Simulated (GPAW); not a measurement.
# Charge redistribution in MgI₂

MgI₂, trigonal, space group P3̄m1 (No. 164); a = 4.216 Å and c = 7.797 Å. The map shows the electron density less that of free, spherical, neutral atoms set at the same places, in a plane through an I atom and its nearest Mg neighbour. It comes from a density by PBE in GPAW (a 450 eV cutoff and 5 × 5 × 3 k-points). The cell and the atoms were relaxed with PBE first. Orange marks more electrons than in the free atoms, purple fewer; grey discs hide the 0.65 Å about each nucleus in or near the plane.

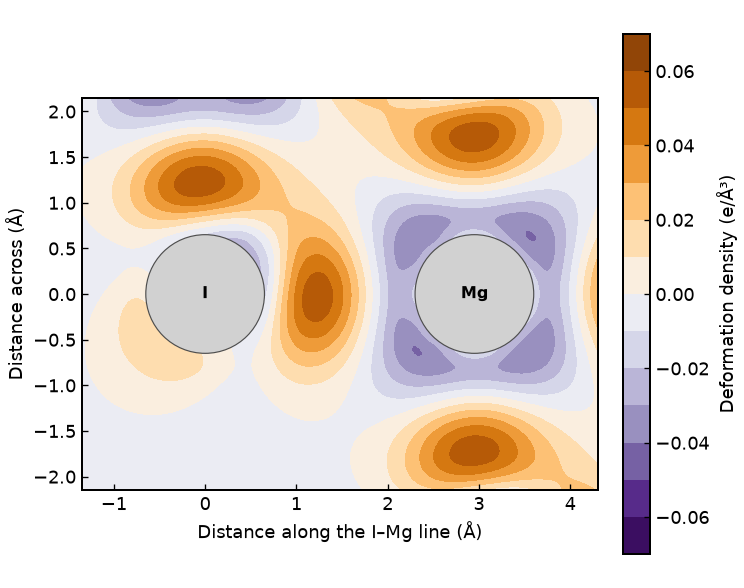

I and Mg are 2.95 Å apart. Along the line between them the deformation density peaks 1.23 Å from I, at 0.061 e/Å³; halfway it is 0.046 e/Å³. Counted over the region closer to an atom than to any other, the charges are I −0.14 e and Mg +0.29 e (positive where electrons were lost).

Unless a measurement is named, the values are calculated.

Measured cost: 30 s on 1 thread of Intel Xeon at 2.80GHz (Skylake/Cascade Lake), shared host (GPAW, SCF and density, PBE, MgI2, 3 atoms, k-mesh 5×5×3, cutoff 450 eV).
